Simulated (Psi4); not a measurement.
# CH4FOSi (SMILES [CH2][SiH](O)F), step by step

Wanted: a series of 8 runs (UB3LYP-D3(BJ)/def2-SVP) of CH4FOSi. 

The calculation is run with Psi4 1.11.

## Step 1: The structure to begin with

CH4FOSi has 8 atoms, charge 0, and is taken as a doublet. As SMILES, `[CH2][SiH](O)F`. Geometry: relaxed at PBE0-D4/def2-TZVP. This is one conformer, not always the lowest.

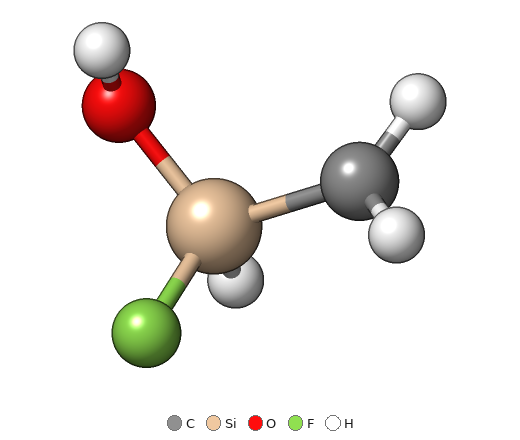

Viewed from a chosen angle; carbon grey, silicon light orange, oxygen red, fluorine green, hydrogen white.

## Step 2: A single-point energy at UB3LYP-D3(BJ)/def2-SVP (density fitting) (run 1)

ch4fosi.py reads:

```python
import psi4

psi4.set_memory(1600000000)
psi4.set_num_threads(1)
psi4.core.set_output_file('psi4.out', False)

geom = psi4.geometry("""
0 2
C     -2.15031936     0.94561895     0.40194475
Si     0.69598613    -0.52024160    -0.91311566
O      2.56095684    -1.65351036     1.26932904
F      2.10609977     1.61590481    -2.51768212
H     -2.82759720     2.78640117    -0.19861022
H     -3.34046887    -0.00642507     1.77596461
H      0.19331898    -2.66508075    -2.62520753
H      2.93644543    -0.61094846     2.70193041
units au
symmetry c1
""")

psi4.set_options({
    'reference': 'uks',
})

e = psi4.energy('b3lyp-d3(bj)/def2-SVP')
print(f'b3lyp-d3(bj)/def2-SVP energy: {e:.10f} Eh')
```

The run is started by

```sh
python ch4fosi.py
```

psi4.out:

```text
[...]
  Running in c1 symmetry.
[...]
  Nuclear repulsion =  173.820785976186130
[...]
  Multiplicity = 2
[...]
  Nalpha       = 21
  Nbeta        = 20
[...]
    Number of basis functions: 80
[...]
   @DF-UKS iter   1:  -504.61011928711855   -3.52221e-01   1.01897e-02 DIIS/ADIIS
[...]
   @DF-UKS iter   9:  -504.88847915857514   -7.22850e-08   8.16650e-07 DIIS
[...]
   @S^2 Observed:                7.530100865E-01
[...]
  @DF-UKS Final Energy:  -504.88847915857514
   => Energetics <=
    Nuclear Repulsion Energy =            173.8207859761861300
    One-Electron Energy =               -1043.5329817736819678
    Two-Electron Energy =                 402.7748308580861476
    DFT Exchange-Correlation Energy =     -37.9425100776938393
    Empirical Dispersion Energy =          -0.0086041414715850
    VV10 Nonlocal Energy =                  0.0000000000000000
    Total Energy =                       -504.8884791585751373
[...]
 Multipole Moments:
 ------------------------------------------------------------------------------------
     Multipole            Electronic (a.u.)      Nuclear  (a.u.)        Total (a.u.)
 ------------------------------------------------------------------------------------
 L = 1.  Multiply by 2.5417464519 to convert [e a0] to [Debye]
 Dipole X            :          3.4389732           -3.9024871           -0.4635139
 Dipole Y            :          1.3069187           -1.0732889            0.2336297
 Dipole Z            :         -2.2418678            2.9541426            0.7122749
 Magnitude           :                                                    0.8813419
[...]
```

Standard output:

```text
b3lyp-d3(bj)/def2-SVP energy: -504.8884791586 Eh
```

It took 7.2 s on 1 thread of AMD EPYC 9R45 (Zen 5), shared host; peak memory 0.55 GiB.

## Step 3: The distorted shape: a single-point energy at UB3LYP-D3(BJ)/def2-SVP (density fitting) (run 2)

calc.inp reads:

```
memory 1.6 GB

molecule m {
  0 2
  C     -1.025957     0.669980     0.085320
  Si     0.480243    -0.105720    -0.610580
  O      1.467143    -0.705420     0.544320
  F      1.114500     0.855100    -1.332300
  H     -1.384357     1.644080    -0.232480
  H     -1.655757     0.166180     0.812420
  H      0.214243    -1.240720    -1.516580
  H      1.665843    -0.153720     1.302420
  symmetry c1
}

set {
  basis def2-SVP
  reference uks
}

set reference uhf
set stability_analysis follow
set max_attempts 5
energy('scf')
set reference uks
set stability_analysis none
set guess read
set guess_mix false

e, wfn = energy('b3lyp-d3bj', return_wfn=True)
print_variables()
```

The run is started by

```sh
psi4 -n 1 calc.inp calc.out
```

calc.out:

```text
[...]
  Running in c1 symmetry.
[...]
  Nuclear repulsion =  183.408806511640279
[...]
  Multiplicity = 2
[...]
  Nalpha       = 21
  Nbeta        = 20
[...]
    Number of basis functions: 80
[...]
   @DF-UHF iter   1:  -503.05350012142947   -5.46817e-01   6.32769e-03 DIIS/ADIIS
[...]
   @DF-UKS iter   8:  -504.81410751060577   -5.46243e-09   6.10579e-07 DIIS
[...]
   @S^2 Observed:                7.529561680E-01
[...]
  @DF-UKS Final Energy:  -504.81410751060577
   => Energetics <=
    Nuclear Repulsion Energy =            183.4088065116402788
    One-Electron Energy =               -1062.1942873224925279
    Two-Electron Energy =                 412.0325709063384920
    DFT Exchange-Correlation Energy =     -38.0524920173728418
    Empirical Dispersion Energy =          -0.0087055887191052
    VV10 Nonlocal Energy =                  0.0000000000000000
    Total Energy =                       -504.8141075106057656
[...]
 Multipole Moments:
 ------------------------------------------------------------------------------------
     Multipole            Electronic (a.u.)      Nuclear  (a.u.)        Total (a.u.)
 ------------------------------------------------------------------------------------
 L = 1.  Multiply by 2.5417464519 to convert [e a0] to [Debye]
 Dipole X            :          3.4788121           -3.7206167           -0.2418046
 Dipole Y            :          1.3124313           -0.7977775            0.5146538
 Dipole Z            :         -2.2631551            2.7471923            0.4840372
 Magnitude           :                                                    0.7467463
[...]
```

Wall time 8.4 s (1 thread of AMD EPYC 9R45 (Zen 5), shared host); peak memory 0.57 GiB.

Runs 3 to 5 aren't shown in full; the table further down has their settings and results.

## Step 4: The distorted shape: a single-point energy at UB3LYP-D3(BJ)/def2-SVP (density fitting) (run 6)

job.py reads:

```python
import psi4

psi4.set_memory('1600 MB')
psi4.set_num_threads(1)
psi4.set_output_file('ch4fosi.out', False)

molecule = psi4.geometry("""
0 2
C     -1.734852    -0.403907     0.891970
Si    -0.228652    -1.179607     0.196070
O      0.758248    -1.779307     1.350970
F      1.114500     0.855100    -1.332300
H     -2.093252     0.570193     0.574170
H     -2.364652    -0.907707     1.619070
H     -0.494652    -2.314607    -0.709930
H      0.956948    -1.227607     2.109070
symmetry c1
""")

options = {'reference': 'uks'}
psi4.set_options(options)

psi4.set_options({'reference': 'uhf', 'stability_analysis': 'follow', 'max_attempts': 5})
psi4.energy('scf/def2-SVP')
psi4.set_options({'reference': 'uks', 'stability_analysis': 'none', 'guess': 'read', 'guess_mix': False})

energy_value, wavefunction = psi4.energy('b3lyp-d3bj/def2-SVP', return_wfn=True)
print(f'total energy {energy_value:.8f} hartree = {energy_value * 27.211386:.5f} eV')
for k, v in sorted(psi4.core.scalar_variables().items()):
    print(f'{k:45s} {v:18.10f}')
```

The run is started by

```sh
python job.py
```

ch4fosi.out:

```text
[...]
  Running in c1 symmetry.
[...]
  Nuclear repulsion =  146.512589541432504
[...]
  Multiplicity = 2
[...]
  Nalpha       = 21
  Nbeta        = 20
[...]
    Number of basis functions: 80
[...]
   @DF-UHF iter   1:  -502.83707097543066   -1.27354e+00   8.02160e-03 ADIIS/DIIS
[...]
   @DF-UKS iter  12:  -504.71381489778793   -7.95955e-08   4.36120e-07 DIIS
[...]
   @S^2 Observed:                8.944431092E-01
[...]
  @DF-UKS Final Energy:  -504.71381489778793
   => Energetics <=
    Nuclear Repulsion Energy =            146.5125895414325043
    One-Electron Energy =                -988.9787695322811487
    Two-Electron Energy =                 375.5723355899802982
    DFT Exchange-Correlation Energy =     -37.8110763273720352
    Empirical Dispersion Energy =          -0.0088941695475560
    VV10 Nonlocal Energy =                  0.0000000000000000
    Total Energy =                       -504.7138148977879268
[...]
 Multipole Moments:
 ------------------------------------------------------------------------------------
     Multipole            Electronic (a.u.)      Nuclear  (a.u.)        Total (a.u.)
 ------------------------------------------------------------------------------------
 L = 1.  Multiply by 2.5417464519 to convert [e a0] to [Debye]
 Dipole X            :          3.5185568           -4.8723367           -1.3537799
 Dipole Y            :          1.5497976           -2.5424888           -0.9926912
 Dipole Z            :         -2.3605432            4.0577318            1.6971886
 Magnitude           :                                                    2.3871751
[...]
```

The script printed:

```text
total energy -504.71381490 hartree = -13733.96244 eV
B3LYP-D3(BJ) DISPERSION CORRECTION ENERGY          -0.0088941695
CURRENT ENERGY                                   -504.7138148978
CURRENT REFERENCE ENERGY                         -504.7138148978
DD SOLVATION ENERGY                                 0.0000000000
DFT FUNCTIONAL TOTAL ENERGY                      -504.7049207282
DFT TOTAL ENERGY                                 -504.7138148978
DFT VV10 ENERGY                                     0.0000000000
DFT XC ENERGY                                     -37.8110763274
DISPERSION CORRECTION ENERGY                       -0.0088941695
GRID ELECTRONS ALPHA                               21.0000146894
GRID ELECTRONS BETA                                20.0000134031
GRID ELECTRONS TOTAL                               41.0000280925
NUCLEAR REPULSION ENERGY                          146.5125895414
ONE-ELECTRON ENERGY                              -988.9787695323
PCM POLARIZATION ENERGY                             0.0000000000
PE ENERGY                                           0.0000000000
SCF ITERATION ENERGY                             -504.7138148978
SCF ITERATIONS                                     12.0000000000
SCF TOTAL ENERGY                                 -504.7138148978
TWO-ELECTRON ENERGY                               375.5723355900
XC GRID RADIAL POINTS                              75.0000000000
XC GRID SPHERICAL POINTS                          302.0000000000
XC GRID TOTAL POINTS                           173928.0000000000
```

Wall time 11 s (1 thread of AMD EPYC 9R45 (Zen 5), shared host); peak memory 0.54 GiB.

Run 7 isn't shown in full; the table further down has it.

## Step 5: The distorted shape: a single-point energy at UB3LYP-D3(BJ)/def2-SVP (density fitting) (run 8)

calc.py reads:

```python
import psi4

psi4.set_memory(1600000000)
psi4.set_num_threads(1)
psi4.core.set_output_file('output.dat', False)

m = psi4.geometry("""
0 2
C     -4.97057875    -3.32672300     3.61111356
Si    -2.12427326    -4.79258356     2.29605315
O     -0.25930255    -5.92585231     4.47849785
F      2.10609977     1.61590481    -2.51768212
H     -5.64785659    -1.48594078     3.01055859
H     -6.16072826    -4.27876702     4.98513342
H     -2.62694041    -6.93742271     0.58396128
H      0.11618603    -4.88329041     5.91109922
units bohr
symmetry c1
""")

psi4.set_options(dict(basis='def2-SVP', reference='uks'))

psi4.set_options({'reference': 'uhf', 'stability_analysis': 'follow', 'max_attempts': 5})
psi4.energy('scf')
psi4.set_options({'reference': 'uks', 'stability_analysis': 'none', 'guess': 'read', 'guess_mix': False})

energy_value = psi4.energy('b3lyp-d3(bj)')
print('E =', round(energy_value, 9))
```

The run is started by

```sh
python calc.py
```

output.dat:

```text
[...]
  Running in c1 symmetry.
[...]
  Nuclear repulsion =  130.184234878241369
[...]
  Multiplicity = 2
[...]
  Nalpha       = 21
  Nbeta        = 20
[...]
    Number of basis functions: 80
[...]
   @DF-UHF iter   1:  -502.70184832886184   -1.16888e+00   8.36381e-03 DIIS/ADIIS
[...]
   @DF-UKS iter  95:  -504.65425429062606   -1.52458e-07   2.27089e-07 DIIS
[...]
   @S^2 Observed:                1.394262995E+00
[...]
  @DF-UKS Final Energy:  -504.65425429062606
   => Energetics <=
    Nuclear Repulsion Energy =            130.1842348782413694
    One-Electron Energy =                -956.2619644422704823
    Two-Electron Energy =                 359.2372250123410709
    DFT Exchange-Correlation Energy =     -37.8059260961087062
    Empirical Dispersion Energy =          -0.0078236428292816
    VV10 Nonlocal Energy =                  0.0000000000000000
    Total Energy =                       -504.6542542906260564
[...]
 Multipole Moments:
 ------------------------------------------------------------------------------------
     Multipole            Electronic (a.u.)      Nuclear  (a.u.)        Total (a.u.)
 ------------------------------------------------------------------------------------
 L = 1.  Multiply by 2.5417464519 to convert [e a0] to [Debye]
 Dipole X            :          5.2713261           -6.3271713           -1.0558452
 Dipole Y            :          3.9318813           -4.7463837           -0.8145024
 Dipole Z            :         -4.3281552            5.7131870            1.3850318
 Magnitude           :                                                    1.9226379
[...]
```

Standard output:

```text
E = -504.654254291
```

Wall time 39 s (1 thread of AMD EPYC 9R45 (Zen 5), shared host); peak memory 0.51 GiB.

## Step 6: The series

| run | start | partner | energy (Eh) | dipole moment (D) | HOMO energy (eV) | LUMO energy (eV) | wall time |
| --- | --- | --- | --- | --- | --- | --- | --- |
| 1 | – | base | -504.888479 | 2.24 | -7.04 | -2.95 | 7.2 s |
| 2 | stable UHF solution | Si2–F4 1.36 Å | -504.814108 | 1.90 | -6.80 | -2.72 | 8.4 s |
| 3 | stable UHF solution | Si2–F4 1.84 Å | -504.870531 | 2.99 | -7.28 | -3.19 | 8.1 s |
| 4 | stable UHF solution | Si2–F4 2.08 Å | -504.829398 | 3.89 | -7.50 | -3.43 | 8.4 s |
| 5 | stable UHF solution | Si2–F4 2.40 Å | -504.775328 | 5.08 | -7.52 | -3.73 | 8.1 s |
| 6 | stable UHF solution | Si2–F4 2.88 Å | -504.713815 | 6.07 | -6.71 | -3.99 | 11 s |
| 7 | stable UHF solution | Si2–F4 3.52 Å | -504.675973 | 5.47 | -6.14 | -4.24 | 16 s |
| 8 | stable UHF solution | Si2–F4 4.80 Å | -504.654254 | 4.89 | -5.81 | -4.97 | 39 s |

## Step 7: Outcome

| quantity | value |
| --- | --- |
| distorted shape, run 8: total energy | -504.65425 Eh |
| distorted shape, run 8: dipole moment | 4.89 D |
| distorted shape, run 8: HOMO energy (highest over α and β) | -5.81 eV |
| distorted shape, run 8: LUMO energy (lowest over α and β) | -4.97 eV |
| distorted shape, run 8: dispersion energy | -20.54 kJ/mol |
| distorted shape, run 8: ⟨S²⟩ | 1.394 |
| energy change with the Si2–F4 bond stretched from 1.599 to 2.877 Å | 4.753 eV |
| energy change with the Si2–F4 bond shortened from 1.599 to 1.359 Å | 2.024 eV |
| energy change with the Si2–F4 bond stretched from 1.599 to 1.838 Å | 0.488 eV |
| energy change with the Si2–F4 bond stretched from 1.599 to 2.398 Å | 3.079 eV |
| energy change with the Si2–F4 bond stretched from 1.599 to 4.796 Å | 6.374 eV |
| energy change with the Si2–F4 bond stretched from 1.599 to 3.517 Å | 5.783 eV |
| energy change with the Si2–F4 bond stretched from 1.599 to 2.078 Å | 1.608 eV |

**Reading.** With the Si2–F4 bond stretched from 1.599 to 2.877 Å the energy rises by 4.75 eV (110 kcal/mol). The first shape isn't relaxed at this level, so the change isn't measured from a minimum. With the Si2–F4 bond shortened from 1.599 to 1.359 Å the energy rises by 2.02 eV (195 kJ/mol). With the Si2–F4 bond stretched from 1.599 to 1.838 Å the energy rises by 0.49 eV (11.3 kcal/mol). With the Si2–F4 bond stretched from 1.599 to 2.398 Å the energy rises by 3.08 eV (297 kJ/mol). With the Si2–F4 bond stretched from 1.599 to 4.796 Å the energy rises by 6.37 eV (615 kJ/mol). With the Si2–F4 bond stretched from 1.599 to 3.517 Å the energy rises by 5.78 eV (133 kcal/mol). The lowest energy is that of run 1; the highest lies 6.374 eV above it. Spin contamination of the reference: run 8 ⟨S²⟩ = 1.39, run 7 ⟨S²⟩ = 1.24, run 6 ⟨S²⟩ = 0.89. Where it is this large, the reference is a mixture of spin states, and values that rest on it are in doubt. All runs together took 1.8 min, the longest 39 s.
